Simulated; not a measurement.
# How bonds meet in 80SiO₂–20Na₂O (mol %) glass

An 80SiO₂–20Na₂O (mol %) glass at 2.43 g/cm³. 75 atoms were melted at 4000 K with the pair potential of Pedone and co-workers (2006) and cooled to 300 K at 800 K/ps. After that cell and atoms were relaxed with PBE, which took the density from 2.38 to 2.43 g/cm³.

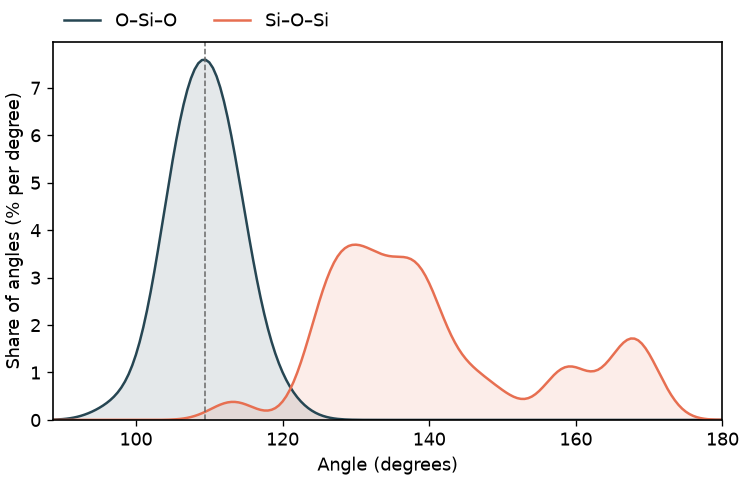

The O–Si–O angles average 109.4° with a standard deviation of 4.4°; every Si atom has four neighbours, and a regular tetrahedron has 109.5° (dashed). The Si–O–Si angles average 140.6° with a standard deviation of 14.8°. The order is thus within the units; the joints between them vary far more. The curves are smoothed by 3°.

Values given without a source come from calculations.

The run (cell relaxation, PBE, Na2Si4O9, 75 atoms, k-mesh 1×1×1, cutoff 420 eV) took 67 s on 8 threads of Arm Neoverse V2, shared host.
